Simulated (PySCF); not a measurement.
## Atomic calculation for W²⁺

System: W²⁺, configuration 1s2 2s2 2p6 3s2 3p6 3d10 4s2 4p6 4d10 4f14 5s2 5p6 5d3 6p1, multiplicity 5.
Method: unrestricted PBE0, aug-cc-pwCVDZ-PP with ECP60, scalar-relativistic core potential (PySCF).

### Input
```python
from pyscf import gto, scf, dft, mp, cc
mol = gto.M(atom="W 0 0 0", charge=2, spin=4, symmetry="D2h",
            basis="aug-cc-pwCVDZ-PP",
            ecp="aug-cc-pwCVDZ-PP")
mf = dft.UKS(mol, xc="PBE0")
mf.irrep_nelec = {'Ag': (1, 1), 'B1g': (1, 0), 'B2g': (1, 0), 'B3g': (1, 0), 'B1u': (1, 1), 'B2u': (2, 1), 'B3u': (1, 1)}
mf.kernel()
```

The script is an equivalent of what the driver set up; the driver started from orbitals of its own, so the log can be shorter than this script's would be, and it computed the properties (radii, ⟨L²⟩, response) afterwards. It held the occupations shell by shell, which the script's counts by irreducible representation don't always enforce.

Hardware: 1 CPU thread, shared host.

### The program's output (extracts)
```
damping factor = 0
level_shift factor = 0
DIIS = <class 'pyscf.scf.diis.CDIIS'>
diis_start_cycle = 1
diis_space = 10
diis_damp = 0
SCF conv_tol = 1e-09
SCF conv_tol_grad = None
number electrons alpha = 8  beta = 4
XC functionals = PBE0
    C. Adamo and V. Barone.,  J. Chem. Phys. 110, 6158 (1999)
    M. Ernzerhof and G. E. Scuseria.,  J. Chem. Phys. 110, 5029 (1999)
cycle= 1 E= -66.1148849657606  delta_E= -0.00396  |g|= 0.0117  |ddm|= 0.531
cycle= 2 E= -66.1149493217021  delta_E= -6.44e-05  |g|= 0.00386  |ddm|= 0.061
cycle= 3 E= -66.1149542851428  delta_E= -4.96e-06  |g|= 0.00039  |ddm|= 0.0246
cycle= 4 E= -66.1149544174285  delta_E= -1.32e-07  |g|= 3.64e-05  |ddm|= 0.00144
cycle= 5 E= -66.114954418585  delta_E= -1.16e-09  |g|= 3.95e-06  |ddm|= 0.000224
cycle= 6 E= -66.1149544186024  delta_E= -1.74e-11  |g|= 2.49e-07  |ddm|= 1.94e-05
converged SCF energy = -66.1149544186024  <S^2> = 6.0011633  2S+1 = 5.0004653
```

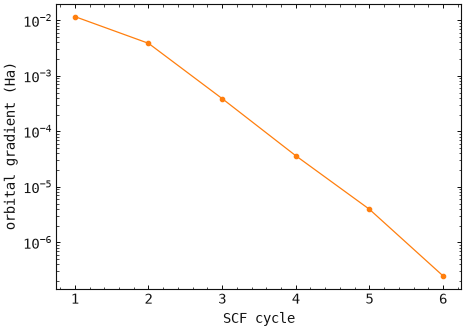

Figure 1. Convergence: orbital gradient against the SCF cycle. The residual falls at every step. It goes from 0.012 to 2.5×10⁻⁷ in 6 steps.

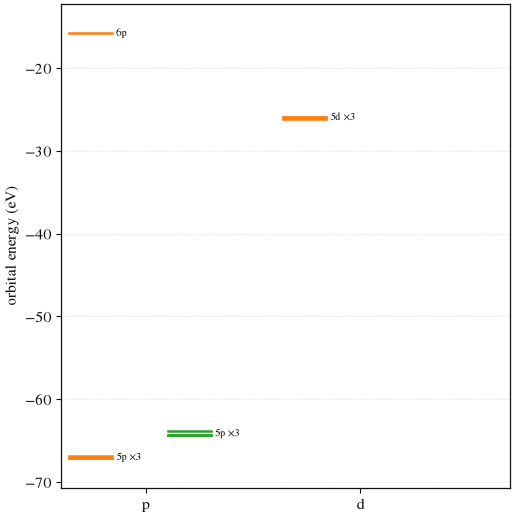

Figure 2. Orbital energies of the mean field, from the top down to −67.1 eV, by angular momentum, α spin at the left of each column and β at the right; ×n counts the orbitals under one label. Empty levels that the record names by l alone aren't drawn. The highest filled orbital is 6p α at −15.8 eV, the lowest empty one d α at −22.1 eV.

### Key numbers

```
                                                quantity                  value
                                                 outcome              converged
total energy (valence electrons, under a core potential)     −66.114954 hartree
                                                    ⟨S²⟩                  6.001
                                                    ⟨L²⟩                  14.01
                                          SCF iterations                      6
                                                CPU time  2 s (integrals apart)
```

### Remarks

The driver held the occupations shell by shell, and empty d and s levels lie below the filled 6p. This is not the ground configuration of the species. ⟨L²⟩ departs from that of the intended term, so the determinant mixes terms.
